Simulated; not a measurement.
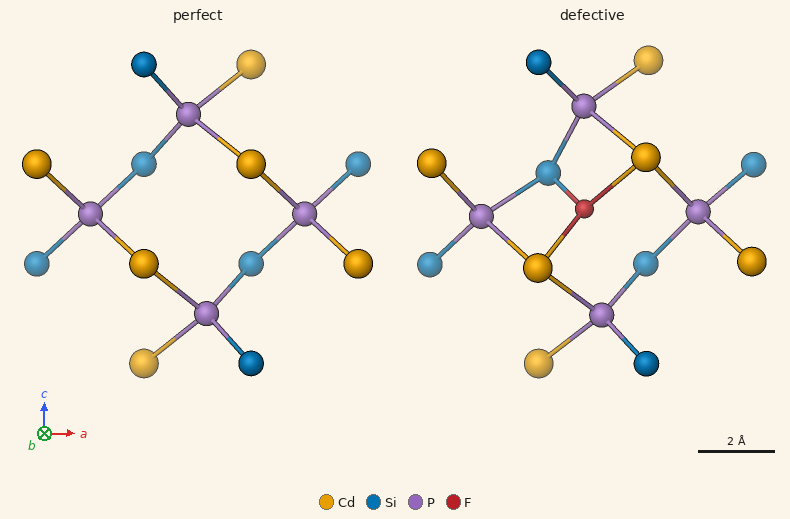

Left: perfect CdSiP$_{2}$. Right: the same region with one point defect, after relaxing the atoms in a supercell of 64 sites. The picture is a ball-and-stick view of the atoms within 5.4 Å of one point, in a slice 5.0 Å thick across the line of sight, seen along the b axis.

Theory: DFT, PBEsol, PAW, plane waves. (plane-wave cutoff 420 eV; k-point mesh 1 × 1 × 1; mesh shifted by (0.25, 0.25, 0.25); collinear spin) Fermi-Dirac smearing of 0.01 eV. The axes drawn are those of the host's conventional cell.

What kind of defect was made?

Answer. An extra fluorine atom is put between the host's atoms (an interstitial).

The charge state of the cell is 0.

How does the lattice respond?

Answer. The F atom starts with 2 Si at 2.39 Å, 2 Cd at 2.39 Å, 5 P at 2.58 to 2.83 Å around its place and ends with 1 Si at 1.76 Å. Of the host's atoms, a silicon atom moves furthest from its site, by 0.43 Å. The F atom itself moves 0.24 Å from where it was put. The cell's net moment is 0.94 μB.

Run time: the PBEsol relaxation behind this (65 atoms in its input) took 14 s (wall time) on one NVIDIA GB200 GPU, with 8 threads of Arm Neoverse V2. The machine was shared, and the program was a development build.
